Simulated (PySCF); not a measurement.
# C₂H₇AlClFO: core binding energies at several levels of theory, part 2 of 4

PySCF 2.14.0. Atoms count from 0. The steps go on from the part before.

**5. Core-electron binding energies: PBE0, X2C**

The job: settings as JSON, then the geometry in Å.

```
{"job": {"kind": "xps", "xc": "PBE0"}, "charge": 0, "multiplicity": 1}
C     -0.047004     1.503658    -0.117684
O     -0.104226     0.074756    -0.021585
C     -1.387679    -0.475649    -0.017055
F     -2.025006    -0.153747     1.125834
Al     1.452456    -1.202886     0.096937
Cl     3.047712     0.233843     0.089356
H     -0.464556     1.818174    -1.086104
H     -0.612015     1.945147     0.713337
H      1.012430     1.775342    -0.053260
H     -1.264421    -1.567414    -0.088038
H     -1.960595    -0.078766    -0.872264
H      1.224012    -1.988458    -1.269267
H      1.136043    -1.900828     1.488274
```

Level: delta-SCF UKS PBE0, pcX-2 on the ionised atom, pcseg-1 elsewhere, spin-free X2C.

Standard output:

```text
ground state, core basis on atom 0 (C), 158 functions
  cycle   1  E = -959.33154434  |g| = 5.65e-01
  cycle   2  E = -959.30218379  |g| = 7.23e-01
  cycle   3  E = -959.39780443  |g| = 6.08e-02
  cycle   4  E = -959.39840711  |g| = 2.20e-02
  cycle   5  E = -959.39853374  |g| = 3.81e-03
  cycle   6  E = -959.39853584  |g| = 1.27e-03
  cycle   7  E = -959.39853648  |g| = 4.21e-04
  E(ground) = -959.39895501 Eh
hole in C 1s of atom 0
  cycle   1  E = -948.08728434  |g| = 1.50e+00
  cycle   2  E = -945.91820642  |g| = 2.27e+00
  cycle   3  E = -948.38423898  |g| = 7.44e-01
  cycle   4  E = -948.57777172  |g| = 3.57e-01
  cycle   5  E = -948.62587204  |g| = 9.70e-02
  cycle   6  E = -948.62924586  |g| = 2.69e-02
  cycle   7  E = -948.62949981  |g| = 8.72e-03
  cycle   8  E = -948.62952747  |g| = 2.20e-03
  cycle   9  E = -948.62953222  |g| = 9.35e-04
  cycle  10  E = -948.62953269  |g| = 4.40e-04
  E(ion) = -948.62982067 Eh   <S^2> = 0.7646   hole on atom = 1.000   binding energy = 293.043 eV
ground state, core basis on atom 1 (O), 158 functions
  cycle   1  E = -959.42669822  |g| = 9.15e-02
  cycle   2  E = -959.42651496  |g| = 4.42e-02
  cycle   3  E = -959.42653533  |g| = 4.35e-02
  cycle   4  E = -959.42684513  |g| = 2.01e-03
  cycle   5  E = -959.42684520  |g| = 3.36e-04
  E(ground) = -959.42702313 Eh
hole in O 1s of atom 1
  cycle   1  E = -938.74517652  |g| = 2.24e+00
  cycle   2  E = -938.28819659  |g| = 2.21e+00
  cycle   3  E = -939.50910955  |g| = 4.21e-01
  cycle   4  E = -939.54775892  |g| = 2.41e-01
  cycle   5  E = -939.56664565  |g| = 4.44e-02
  cycle   6  E = -939.56725552  |g| = 7.19e-03
  cycle   7  E = -939.56728531  |g| = 2.12e-03
  cycle   8  E = -939.56728785  |g| = 6.18e-04
  cycle   9  E = -939.56728882  |g| = 2.76e-04
  E(ion) = -939.56745785 Eh   <S^2> = 0.7587   hole on atom = 1.000   binding energy = 540.406 eV
ground state, core basis on atom 2 (C), 158 functions
  cycle   1  E = -959.40224158  |g| = 8.46e-02
  cycle   2  E = -959.40143176  |g| = 9.25e-02
  cycle   3  E = -959.40285851  |g| = 1.91e-02
  cycle   4  E = -959.40291980  |g| = 5.68e-03
  cycle   5  E = -959.40292439  |g| = 6.93e-04
  cycle   6  E = -959.40292485  |g| = 1.39e-04
  E(ground) = -959.40348985 Eh
hole in C 1s of atom 2
  cycle   1  E = -948.00752996  |g| = 1.50e+00
  cycle   2  E = -941.10335636  |g| = 3.26e+00
  cycle   3  E = -948.17370662  |g| = 8.38e-01
  cycle   4  E = -948.47469534  |g| = 4.11e-01
  cycle   5  E = -948.53370610  |g| = 1.51e-01
  cycle   6  E = -948.54120103  |g| = 3.64e-02
  cycle   7  E = -948.54190654  |g| = 1.14e-02
  cycle   8  E = -948.54196444  |g| = 5.23e-03
  cycle   9  E = -948.54197526  |g| = 1.74e-03
  cycle  10  E = -948.54197683  |g| = 7.19e-04
  cycle  11  E = -948.54197704  |g| = 2.32e-04
  E(ion) = -948.54259885 Eh   <S^2> = 0.7655   hole on atom = 1.000   binding energy = 295.540 eV
ground state, core basis on atom 3 (F), 158 functions
  cycle   1  E = -959.44922883  |g| = 1.10e-01
  cycle   2  E = -959.44909000  |g| = 4.54e-02
  cycle   3  E = -959.44908615  |g| = 4.58e-02
  cycle   4  E = -959.44937301  |g| = 2.37e-03
  cycle   5  E = -959.44937480  |g| = 6.20e-04
  cycle   6  E = -959.44937218  |g| = 6.12e-05
  E(ground) = -959.45032624 Eh
hole in F 1s of atom 3
  cycle   1  E = -933.08449093  |g| = 2.59e+00
  cycle   2  E = -931.58075137  |g| = 2.46e+00
  cycle   3  E = -933.54650363  |g| = 8.94e-01
  cycle   4  E = -933.96296657  |g| = 2.26e-01
  cycle   5  E = -933.97744556  |g| = 6.89e-02
  cycle   6  E = -933.97926269  |g| = 1.59e-02
  cycle   7  E = -933.97934952  |g| = 7.69e-03
  cycle   8  E = -933.97936893  |g| = 2.19e-03
  cycle   9  E = -933.97937204  |g| = 4.26e-04
  E(ion) = -933.98037293 Eh   <S^2> = 0.7555   hole on atom = 1.000   binding energy = 693.073 eV
ground state, core basis on atom 4 (Al), 169 functions
  cycle   1  E = -959.44191763  |g| = 1.85e-01
  cycle   2  E = -959.44154256  |g| = 7.88e-02
  cycle   3  E = -959.44171436  |g| = 7.02e-02
  cycle   4  E = -959.44249049  |g| = 7.15e-03
  cycle   5  E = -959.44250054  |g| = 1.71e-03
  cycle   6  E = -959.44249947  |g| = 1.87e-04
  E(ground) = -959.44333595 Eh
hole in Al 1s of atom 4
  cycle   1  E = -900.90967655  |g| = 4.02e+00
  cycle   2  E = -901.35285480  |g| = 1.79e+00
  cycle   3  E = -901.78487817  |g| = 4.88e-01
  cycle   4  E = -901.89604321  |g| = 2.25e-01
  cycle   5  E = -901.92664170  |g| = 4.63e-02
  cycle   6  E = -901.92735522  |g| = 2.15e-02
  cycle   7  E = -901.92751972  |g| = 4.14e-03
  cycle   8  E = -901.92753058  |g| = 6.53e-04
  cycle   9  E = -901.92752996  |g| = 1.92e-04
  E(ion) = -901.92834420 Eh   <S^2> = 0.7518   hole on atom = 1.000   binding energy = 1565.063 eV
hole in Al 2p of atom 4
  cycle   1  E = -956.21119546  |g| = 1.08e+00
  cycle   2  E = -956.26674557  |g| = 7.99e-01
  cycle   3  E = -956.46213078  |g| = 1.97e-01
  cycle   4  E = -956.48546175  |g| = 5.15e-02
  cycle   5  E = -956.48667842  |g| = 2.54e-02
  cycle   6  E = -956.48691508  |g| = 4.07e-03
  cycle   7  E = -956.48692243  |g| = 8.80e-04
  cycle   8  E = -956.48692304  |g| = 2.57e-04
  E(ion) = -956.48772730 Eh   <S^2> = 0.7517   hole on atom = 1.003   binding energy = 80.426 eV
  2p3/2 = 80.186 eV   2p1/2 = 80.622 eV
ground state, core basis on atom 5 (Cl), 169 functions
  cycle   1  E = -959.58293015  |g| = 3.24e-01
  cycle   2  E = -959.58307001  |g| = 2.98e-02
  cycle   3  E = -959.58309327  |g| = 1.81e-02
  cycle   4  E = -959.58314458  |g| = 6.23e-03
  cycle   5  E = -959.58315212  |g| = 1.44e-03
  cycle   6  E = -959.58314992  |g| = 8.08e-05
  E(ground) = -959.58364596 Eh
hole in Cl 1s of atom 5
  cycle   1  E = -854.53462745  |g| = 5.51e+00
  cycle   2  E = -855.32785500  |g| = 1.92e+00
  cycle   3  E = -855.73554204  |g| = 3.97e-01
  cycle   4  E = -855.78019864  |g| = 8.51e-02
  cycle   5  E = -855.78304198  |g| = 1.34e-02
  cycle   6  E = -855.78309956  |g| = 5.61e-03
  cycle   7  E = -855.78311007  |g| = 1.98e-03
  cycle   8  E = -855.78311168  |g| = 1.48e-04
  E(ion) = -855.78378635 Eh   <S^2> = 0.7512   hole on atom = 1.000   binding energy = 2824.538 eV
hole in Cl 2p of atom 5
  cycle   1  E = -951.58639343  |g| = 1.66e+00
  cycle   2  E = -951.81954181  |g| = 1.03e+00
  cycle   3  E = -952.04654115  |g| = 5.08e-02
  cycle   4  E = -952.04758450  |g| = 2.51e-02
  cycle   5  E = -952.04781961  |g| = 1.03e-02
  cycle   6  E = -952.04785599  |g| = 2.00e-03
  cycle   7  E = -952.04785766  |g| = 5.53e-04
  cycle   8  E = -952.04785732  |g| = 1.38e-04
  E(ion) = -952.04844979 Eh   <S^2> = 0.7520   hole on atom = 1.001   binding energy = 205.043 eV
  2p3/2 = 204.443 eV   2p1/2 = 206.086 eV
```

Run time: 78 s. Hardware: 1 thread of Arm Neoverse V1, shared host; peak memory 0.76 GiB.

The holes in one table. −ε is the ground-state orbital energy:

```
       hole  stands for                     environment  ΔSCF (eV; 2p as the shell's mean)  −ε (eV)   ⟨S²⟩
  C1s on C0          C0       methyl carbon bonded to O                             293.04    280.8  0.765
  O1s on O1          O1  donor oxygen of a Lewis adduct                             540.41    526.0  0.759
  C1s on C2          C2       sp3 CH2 bonded to F and O                             295.54    283.1  0.765
  F1s on F3          F3       fluorine on an sp3 carbon                             693.07    675.6  0.756
Al1s on Al4         Al4  aluminium bonded to Cl, O, 2 H                            1565.06   1530.8  0.752
Al2p on Al4         Al4  aluminium bonded to Cl, O, 2 H                              80.33     73.6  0.752
Cl1s on Cl5         Cl5           chlorine bonded to Al                            2824.54   2776.0  0.751
Cl2p on Cl5         Cl5           chlorine bonded to Al                             204.99    196.5  0.752
```

With the spin-orbit splitting: Al4 2p3/2 80.19, 2p1/2 80.62 eV; Cl5 2p3/2 204.44, 2p1/2 206.09 eV. The table gives each 2p level as the mean over the whole 2p shell (two parts 2p3/2, one part 2p1/2), which differs a little from the single hole in the log.

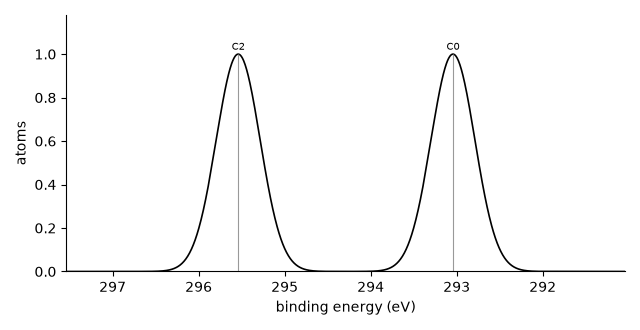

The C1s photoelectron lines, weighted by the number of atoms. Lines are broadened to a width of 0.60 eV (Gaussian).

**6. Core-electron binding energies: PBE, X2C**

The job, as its differences from that of step 5:

```diff
@@ -1,2 +1,2 @@
-{"job": {"kind": "xps", "xc": "PBE0"}, "charge": 0, "multiplicity": 1}
+{"job": {"kind": "xps", "xc": "PBE"}, "charge": 0, "multiplicity": 1}
 C     -0.047004     1.503658    -0.117684
```

Level: delta-SCF UKS PBE, pcX-2 on the ionised atom, pcseg-1 elsewhere, spin-free X2C.

Standard output:

```text
ground state, core basis on atom 0 (C), 158 functions
  cycle   1  E = -959.25306888  |g| = 6.00e-01
  cycle   2  E = -959.13934980  |g| = 1.00e+00
  cycle   3  E = -959.32765853  |g| = 1.07e-01
  cycle   4  E = -959.32994906  |g| = 3.87e-02
  cycle   5  E = -959.33028174  |g| = 1.33e-02
  cycle   6  E = -959.33031346  |g| = 5.23e-03
  cycle   7  E = -959.33031808  |g| = 6.33e-04
  cycle   8  E = -959.33031965  |g| = 1.48e-04
  E(ground) = -959.33081455 Eh
hole in C 1s of atom 0
  cycle   1  E = -948.03478942  |g| = 1.51e+00
  cycle   2  E = -944.81319029  |g| = 2.77e+00
  cycle   3  E = -948.27160918  |g| = 8.29e-01
  cycle   4  E = -948.45981121  |g| = 5.69e-01
  cycle   5  E = -948.57124022  |g| = 1.49e-01
  cycle   6  E = -948.57906492  |g| = 6.03e-02
  cycle   7  E = -948.58053555  |g| = 1.48e-02
  cycle   8  E = -948.58060495  |g| = 4.07e-03
  cycle   9  E = -948.58061318  |g| = 1.56e-03
  cycle  10  E = -948.58061483  |g| = 3.31e-04
  E(ion) = -948.58094087 Eh   <S^2> = 0.7625   hole on atom = 1.000   binding energy = 292.519 eV
ground state, core basis on atom 1 (O), 158 functions
  cycle   1  E = -959.35752669  |g| = 1.15e-01
  cycle   2  E = -959.35674311  |g| = 7.69e-02
  cycle   3  E = -959.35657736  |g| = 8.38e-02
  cycle   4  E = -959.35774642  |g| = 4.70e-03
  cycle   5  E = -959.35775307  |g| = 8.25e-04
  cycle   6  E = -959.35775310  |g| = 2.37e-04
  E(ground) = -959.35793449 Eh
hole in O 1s of atom 1
  cycle   1  E = -938.68789616  |g| = 2.26e+00
  cycle   2  E = -932.02952181  |g| = 3.64e+00
  cycle   3  E = -938.52290955  |g| = 1.23e+00
  cycle   4  E = -939.45280739  |g| = 4.05e-01
  cycle   5  E = -939.49067073  |g| = 2.49e-01
  cycle   6  E = -939.50773679  |g| = 1.05e-01
  cycle   7  E = -939.51148225  |g| = 1.40e-02
  cycle   8  E = -939.51154700  |g| = 4.53e-03
  cycle   9  E = -939.51156071  |g| = 1.05e-03
  cycle  10  E = -939.51156189  |g| = 3.67e-04
  E(ion) = -939.51173066 Eh   <S^2> = 0.7570   hole on atom = 1.000   binding energy = 540.043 eV
ground state, core basis on atom 2 (C), 158 functions
  cycle   1  E = -959.33344520  |g| = 9.84e-02
  cycle   2  E = -959.33118538  |g| = 1.32e-01
  cycle   3  E = -959.33403001  |g| = 3.45e-02
  cycle   4  E = -959.33420944  |g| = 1.40e-02
  cycle   5  E = -959.33424963  |g| = 1.78e-03
  cycle   6  E = -959.33425065  |g| = 4.31e-04
  E(ground) = -959.33496676 Eh
hole in C 1s of atom 2
  cycle   1  E = -947.95835343  |g| = 1.51e+00
  cycle   2  E = -937.11899087  |g| = 4.09e+00
  cycle   3  E = -948.09490096  |g| = 8.91e-01
  cycle   4  E = -948.34417946  |g| = 6.55e-01
  cycle   5  E = -948.47517370  |g| = 2.06e-01
  cycle   6  E = -948.49509334  |g| = 5.05e-02
  cycle   7  E = -948.49635083  |g| = 2.24e-02
  cycle   8  E = -948.49654188  |g| = 1.15e-02
  cycle   9  E = -948.49659031  |g| = 2.95e-03
  cycle  10  E = -948.49659528  |g| = 5.96e-04
  cycle  11  E = -948.49659561  |g| = 2.40e-04
  E(ion) = -948.49736613 Eh   <S^2> = 0.7626   hole on atom = 1.000   binding energy = 294.906 eV
ground state, core basis on atom 3 (F), 158 functions
  cycle   1  E = -959.37996161  |g| = 1.38e-01
  cycle   2  E = -959.37935621  |g| = 7.61e-02
  cycle   3  E = -959.37903784  |g| = 8.97e-02
  cycle   4  E = -959.38016772  |g| = 6.75e-03
  cycle   5  E = -959.38017589  |g| = 1.09e-03
  cycle   6  E = -959.38017591  |g| = 2.32e-04
  E(ground) = -959.38138243 Eh
hole in F 1s of atom 3
  cycle   1  E = -933.02207420  |g| = 2.61e+00
  cycle   2  E = -931.06658425  |g| = 2.79e+00
  cycle   3  E = -933.30910395  |g| = 1.04e+00
  cycle   4  E = -933.88434551  |g| = 3.35e-01
  cycle   5  E = -933.91729583  |g| = 1.02e-01
  cycle   6  E = -933.92072005  |g| = 4.01e-02
  cycle   7  E = -933.92134480  |g| = 1.24e-02
  cycle   8  E = -933.92139870  |g| = 3.81e-03
  cycle   9  E = -933.92140743  |g| = 6.80e-04
  cycle  10  E = -933.92140632  |g| = 1.93e-04
  E(ion) = -933.92267407 Eh   <S^2> = 0.7545   hole on atom = 1.000   binding energy = 692.767 eV
ground state, core basis on atom 4 (Al), 169 functions
  cycle   1  E = -959.37359086  |g| = 2.31e-01
  cycle   2  E = -959.37294691  |g| = 8.50e-02
  cycle   3  E = -959.37188772  |g| = 1.14e-01
  cycle   4  E = -959.37401376  |g| = 1.66e-02
  cycle   5  E = -959.37405135  |g| = 4.52e-03
  cycle   6  E = -959.37405549  |g| = 6.22e-04
  cycle   7  E = -959.37405271  |g| = 1.59e-04
  E(ground) = -959.37511756 Eh
hole in Al 1s of atom 4
  cycle   1  E = -900.86893629  |g| = 4.04e+00
  cycle   2  E = -900.58637091  |g| = 2.35e+00
  cycle   3  E = -901.35494932  |g| = 8.91e-01
  cycle   4  E = -901.77298369  |g| = 4.67e-01
  cycle   5  E = -901.88119535  |g| = 2.00e-01
  cycle   6  E = -901.89448238  |g| = 7.84e-02
  cycle   7  E = -901.89668223  |g| = 1.89e-02
  cycle   8  E = -901.89693216  |g| = 3.99e-03
  cycle   9  E = -901.89694065  |g| = 1.07e-03
  cycle  10  E = -901.89694045  |g| = 4.71e-04
  E(ion) = -901.89797288 Eh   <S^2> = 0.7514   hole on atom = 1.000   binding energy = 1564.033 eV
hole in Al 2p of atom 4
  cycle   1  E = -956.14855594  |g| = 1.09e+00
  cycle   2  E = -955.88377393  |g| = 1.16e+00
  cycle   3  E = -956.33278276  |g| = 3.72e-01
  cycle   4  E = -956.42196442  |g| = 1.08e-01
  cycle   5  E = -956.42617489  |g| = 7.21e-02
  cycle   6  E = -956.42814643  |g| = 1.45e-02
  cycle   7  E = -956.42824894  |g| = 3.31e-03
  cycle   8  E = -956.42825739  |g| = 8.74e-04
  cycle   9  E = -956.42825811  |g| = 3.34e-04
  E(ion) = -956.42927665 Eh   <S^2> = 0.7514   hole on atom = 1.003   binding energy = 80.160 eV
  2p3/2 = 79.898 eV   2p1/2 = 80.348 eV
ground state, core basis on atom 5 (Cl), 169 functions
  cycle   1  E = -959.51578420  |g| = 4.13e-01
  cycle   2  E = -959.51587614  |g| = 4.85e-02
  cycle   3  E = -959.51574737  |g| = 4.46e-02
  cycle   4  E = -959.51612433  |g| = 1.79e-02
  cycle   5  E = -959.51617974  |g| = 4.72e-03
  cycle   6  E = -959.51618108  |g| = 4.13e-04
  E(ground) = -959.51682669 Eh
hole in Cl 1s of atom 5
  cycle   1  E = -854.51060150  |g| = 5.56e+00
  cycle   2  E = -855.00367000  |g| = 2.29e+00
  cycle   3  E = -855.58214458  |g| = 6.94e-01
  cycle   4  E = -855.75121684  |g| = 1.95e-01
  cycle   5  E = -855.76812569  |g| = 5.94e-02
  cycle   6  E = -855.76922079  |g| = 2.26e-02
  cycle   7  E = -855.76938197  |g| = 7.81e-03
  cycle   8  E = -855.76940699  |g| = 8.54e-04
  cycle   9  E = -855.76940819  |g| = 2.89e-04
  E(ion) = -855.77033286 Eh   <S^2> = 0.7509   hole on atom = 1.000   binding energy = 2823.086 eV
hole in Cl 2p of atom 5
  cycle   1  E = -951.53037275  |g| = 1.67e+00
  cycle   2  E = -951.56775910  |g| = 1.29e+00
  cycle   3  E = -951.98400137  |g| = 1.35e-01
  cycle   4  E = -951.99275379  |g| = 7.58e-02
  cycle   5  E = -951.99543097  |g| = 3.99e-02
  cycle   6  E = -951.99600502  |g| = 6.05e-03
  cycle   7  E = -951.99601936  |g| = 1.40e-03
  cycle   8  E = -951.99602084  |g| = 3.59e-04
  E(ion) = -951.99683387 Eh   <S^2> = 0.7512   hole on atom = 1.001   binding energy = 204.629 eV
  2p3/2 = 204.012 eV   2p1/2 = 205.669 eV
```

Wall time 39 s (1 thread of Arm Neoverse V1, shared host); peak memory 0.63 GiB.

The holes in one table. −ε is the ground-state orbital energy:

```
       hole  stands for                     environment  ΔSCF (eV; 2p as the shell's mean)  −ε (eV)   ⟨S²⟩
  C1s on C0          C0       methyl carbon bonded to O                             292.52    271.5  0.762
  O1s on O1          O1  donor oxygen of a Lewis adduct                             540.04    513.4  0.757
  C1s on C2          C2       sp3 CH2 bonded to F and O                             294.91    273.7  0.763
  F1s on F3          F3       fluorine on an sp3 carbon                             692.77    661.6  0.755
Al1s on Al4         Al4  aluminium bonded to Cl, O, 2 H                            1564.03   1509.5  0.751
Al2p on Al4         Al4  aluminium bonded to Cl, O, 2 H                              80.05     68.7  0.751
Cl1s on Cl5         Cl5           chlorine bonded to Al                            2823.09   2747.4  0.751
Cl2p on Cl5         Cl5           chlorine bonded to Al                             204.56    189.2  0.751
```

With the spin-orbit splitting: Al4 2p3/2 79.90, 2p1/2 80.35 eV; Cl5 2p3/2 204.01, 2p1/2 205.67 eV. The table gives each 2p level as the mean over the whole 2p shell (two parts 2p3/2, one part 2p1/2), which differs a little from the single hole in the log.

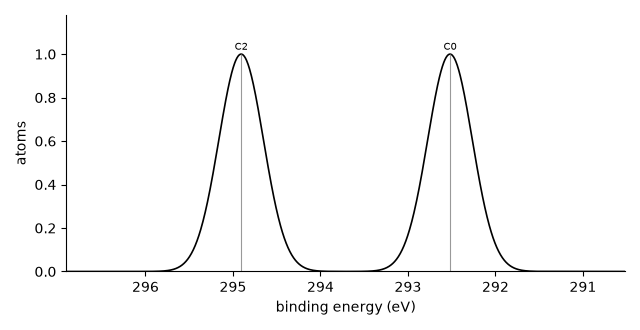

The C1s photoelectron lines, weighted by the number of atoms. Lines are broadened to a width of 0.60 eV (Gaussian).

(Continued in part 3 of 4.)
